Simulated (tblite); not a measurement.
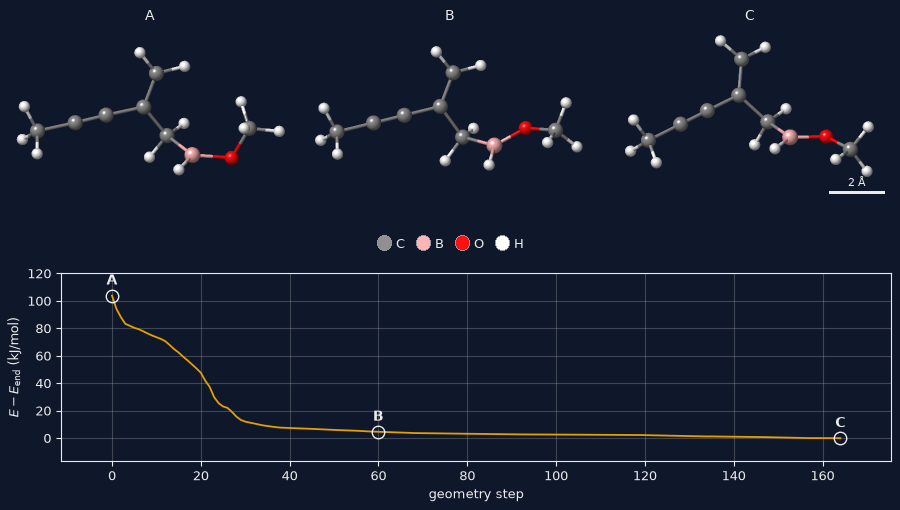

Frames of a relaxation of C$_{7}$H$_{11}$BO, marked on the history of the run. A ball-and-stick model, seen face on.

These are results of tblite, GFN2-xTB geometry optimisation, gas phase, not measurements. 

Describe the path.

The energy falls by 103.9 kJ/mol in 164 geometry steps. An H atom moves most after the best rigid fit: 1.82 Å. Largest moves by element: H 1.82 Å, C 1.09 Å, O 0.81 Å, B 0.66 Å. Near-neighbour distances that change, for instance: B–O 1.465 → 1.327 Å, C–C 1.454 → 1.418 Å, C–H 1.113 → 1.093 Å, C–C 1.462 → 1.446 Å. Among the angles between lasting bonds that change: B–O–C 108.9° → 125.1°, C–C–C 120.3° → 115.9°, C–B–O 120.4° → 116.9°. Among other motions, groups turn about B–O by about 90°, C–O by about 60°, C–C by about 25°. From step 0 to 60: an H atom moves most (1.22 Å), energy −99.2 kJ/mol. From step 60 to 164: an H atom moves most (1.25 Å), energy −4.67 kJ/mol.

The GFN2-xTB geometry optimisation behind this (20 atoms in its input) needed 2 s (wall time) on one thread of Arm Neoverse N1, with a peak memory of 0.18 GiB. The host was shared, so the time is rough.
